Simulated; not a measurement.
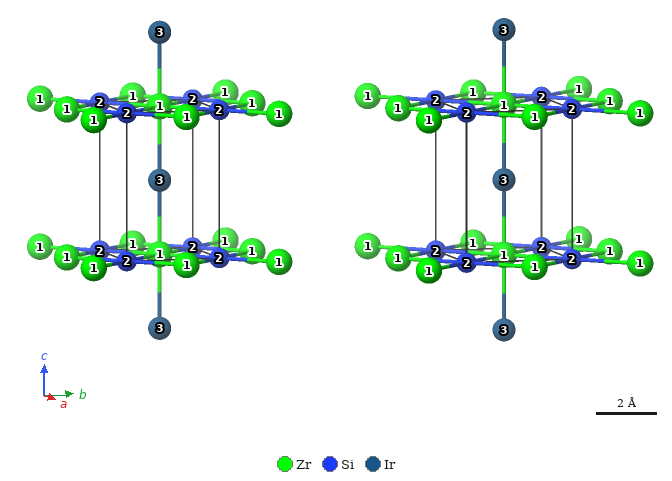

Two geometries of solid ZrSiIr (a generated structure, set up in P4/mmm) (coarse preliminary run), drawn at one scale. One is the start of a relaxation, the other its converged end. A ball-and-stick model of the cell of the calculation, seen slightly off an axis.

Method: DFT PBE, scalar-relativistic, plane waves, PAW. Settings: plane-wave cutoff 420 eV; k-point mesh 6 × 6 × 4; occupations gaussian; smearing width 0.1 eV; no spin polarisation; cell and atoms relaxed; force threshold 0.04 eV/Å; at most 70 steps.

**Which of the two is the end point?**

The right one is the relaxed one. No atom moves by more than 0.005 Å relative to the cell. The drawn cell changes as follows: a = b 3.221 → 3.671 Å (+14.0 %), c 4.975 → 5.047 Å (+1.5 %); the volume changes by +31.7 %. Some distances before and after: Zr1–Zr1 3.221 → 3.671 Å, Zr1–Si2 2.278 → 2.596 Å, Zr1–Ir3 2.488 → 2.524 Å. The space group stays P4/mmm (No. 123). Over 5 accepted moves (7 points after the start) the energy falls by 725 meV per atom. All forces vanish by symmetry, so only the cell relaxes. Pressure: 41.27 GPa at the start and 0.09 GPa at the end. The SCF was repeated twice at an unchanged geometry on a basis and grid sized afresh for the cell, which shifted the energy by 9.4 meV per atom at most.

The PBE cell relaxation behind this (3 atoms in its input) needed 22 s (wall time) on one thread of Intel Xeon at 2.7 GHz, with a peak memory of 0.4 GiB. Launch command: `dft run input.yaml --threads 1 --pin off --max-ram 2560MiB --backend cpu --events-out ev --progress --plain --runs-dir out`. The host was shared with other jobs. The program was a development build.
